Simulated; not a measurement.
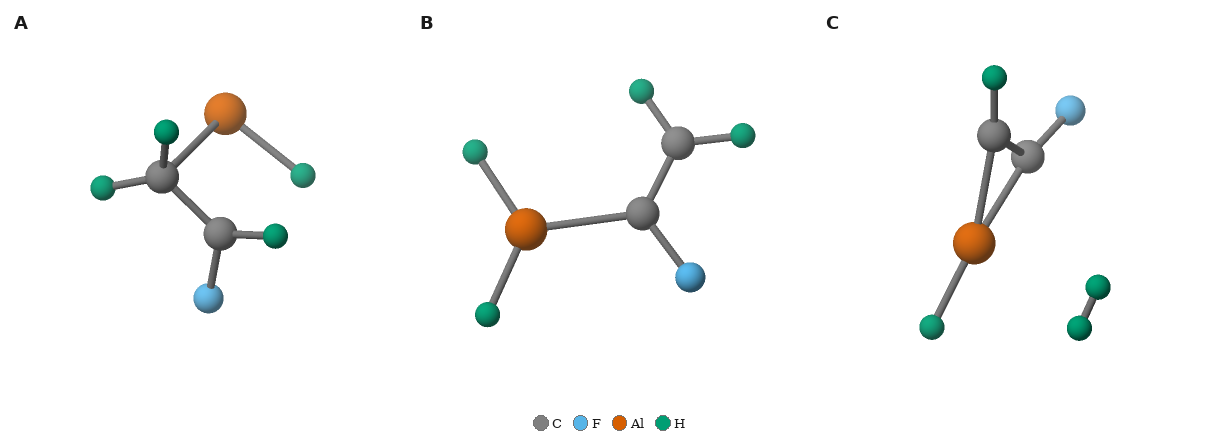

3 stationary structures of one formula. Geometries: PBE0-D4/def2-TZVP. Electronic energies: B3LYP-D4/def2-TZVPP, without zero-point energy. No frequency run is at hand to confirm each as a minimum. Each is one conformer, not always the lowest.

Question: Which is lowest in energy, and by how much?

Answer: B is lowest (Cs); A lies 0.893 eV above it (C1), C lies 1.891 eV above it (C1).

Timing: 3 timed runs behind this (B3LYP-D4/def2-TZVPP; inputs of 8 atoms) took 2.7 to 3.1 s of wall time each, on 2 threads of Arm Neoverse V1. The hosts were shared with other jobs. The program was a development build.
